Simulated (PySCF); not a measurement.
Molecule: BPH₄F₂, SMILES [BH3-][PH+](F)F.

Simulated rotational absorption lines between 75 and 110 GHz at 40 K: rigid rotor with the equilibrium constants and dipole of one optimised conformer (PBE0-D3(BJ)/def2-SVP, PySCF 2.14.0), commonest isotopes; no centrifugal distortion, hyperfine structure, internal rotation or nuclear-spin weights; lines within 1 MHz of each other are summed.

**What are the rotational constants, and what kind of rotor is it?**

Rotational constants A, B, C = 7.450, 5.859, 3.744 GHz; Ray's κ = 0.14, an asymmetric top midway between the limits.

**Which dipole components drive the lines?**

|μa|, |μb|, |μc| = 1.74, 0.00, 1.88 D; a-type lines carry 67 % of the intensity in this range.

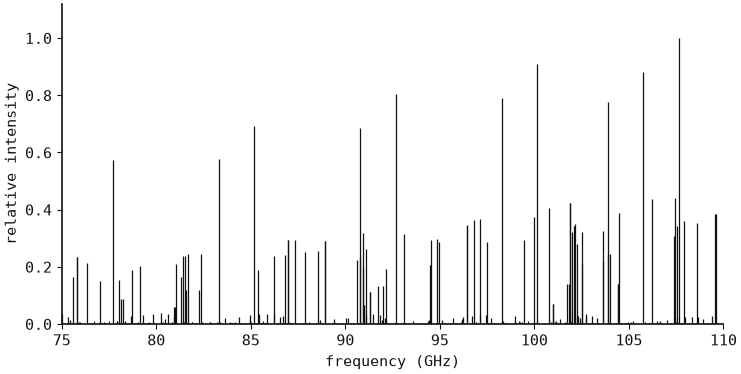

Known limits of this run: coarse grid, loose stop and no frequency check, small forces are noise and the end may be a saddle.

Cost: the PBE0-D3(BJ)/def2-SVP geometry optimisation behind this (8 atoms in its input) took 18 s on one thread of Intel Xeon Platinum 8259CL, with a peak memory of 0.34 GiB. The host was shared with other jobs, which can slow a run.
